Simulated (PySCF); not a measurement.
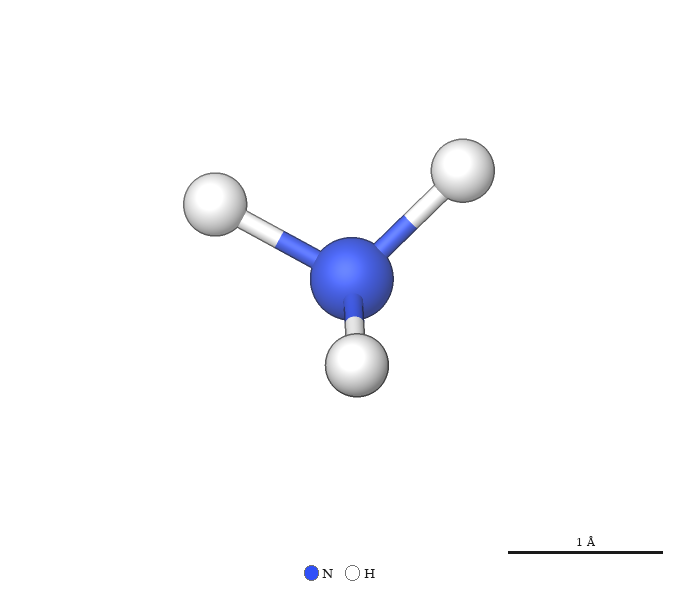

Rendered structure (ball-and-stick style).

The geometry was computed by an optimisation with PBE0-D4/def2-TZVP. No frequency run is at hand to confirm it as a minimum.

**Which formula does it have?**

NH3, 4 atoms: 1 nitrogen and 3 hydrogen.

**What is the point group of this geometry?**

C3v.

**Count the bonded pairs by element.**

3 N–H. Sticks follow a distance rule.

Cost: the PBE0-D4/def2-TZVP relaxation behind this (4 atoms in its input) took 3.1 s of wall time on 4 threads of Arm Neoverse V1. The host was shared, so the time is rough.
